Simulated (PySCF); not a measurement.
```xyz
31
charge 0, multiplicity 1
C     0.3055   -2.8790   -1.1351
N     0.1204   -1.4992   -0.7551
C     1.1374   -0.5476   -0.6691
C     2.4855   -0.8749   -0.8650
C     3.5269    0.0761   -0.7920
C     3.1365    1.3571   -0.4787
C     1.8201    1.7241   -0.4070
C     0.8168    0.7820   -0.5302
N    -0.5547    1.1194   -0.4579
C    -0.9572    2.5278   -0.6748
C    -1.3763    0.1930    0.0958
C    -2.5464    0.5030    0.7622
C    -2.9084    1.7939    1.1256
N    -3.2420    2.8243    1.5077
C    -3.4184   -0.5202    1.2507
C    -3.1128   -1.8167    1.0223
C    -1.8839   -2.1703    0.4651
C    -1.0493   -1.1944   -0.0082
H     0.7383   -3.4588   -0.3103
H     1.0461   -3.0145   -1.9184
H    -0.6357   -3.2979   -1.4761
H     2.7998   -1.8923   -0.9785
H     4.4914   -0.2670   -1.0089
H     3.8814    2.1481   -0.3591
H     1.5838    2.7312   -0.0484
H    -0.6711    3.1367    0.1683
H    -0.4518    2.8825   -1.5946
H    -2.0525    2.6189   -0.8030
H    -4.3313   -0.1515    1.6928
H    -3.7037   -2.5887    1.4751
H    -1.6479   -3.2063    0.2433
```

Geometry: a frame of a GFN2-xTB molecular-dynamics simulation, not a minimum.

Describe the molecule in this file.

The molecule is C₁₅H₁₃N₃. SMILES: `CN1c2ccccc2N(C)c2c(C#N)cccc21`. Independent rings (smallest set): 3 of 6 members, 2 of them aromatic. Among its groups: nitrile.

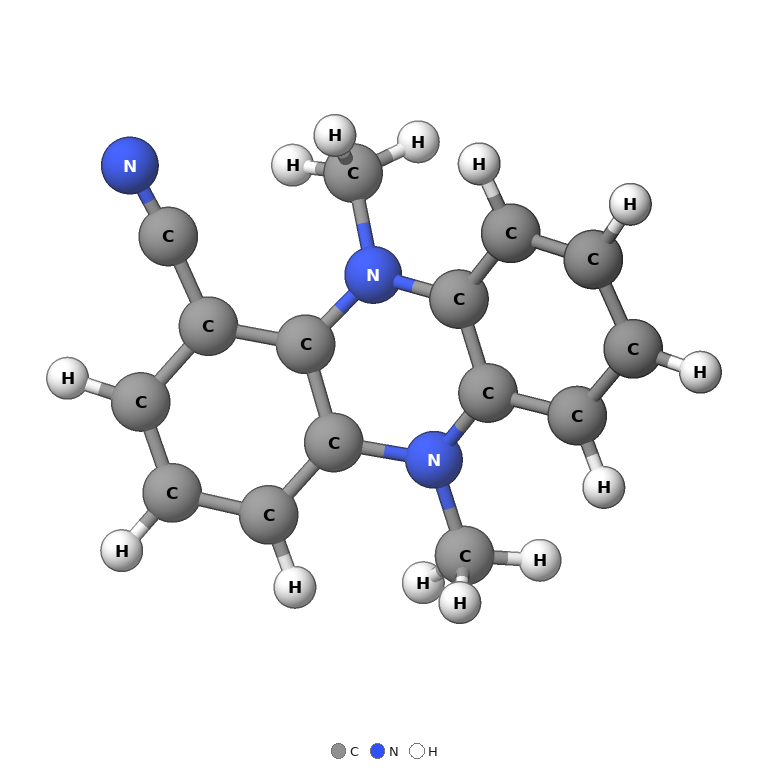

Cost: the calculation behind this (31 atoms in its input) took 28 s on one thread of Arm Neoverse V1, with a peak memory of 0.63 GiB. The host was shared with other jobs.
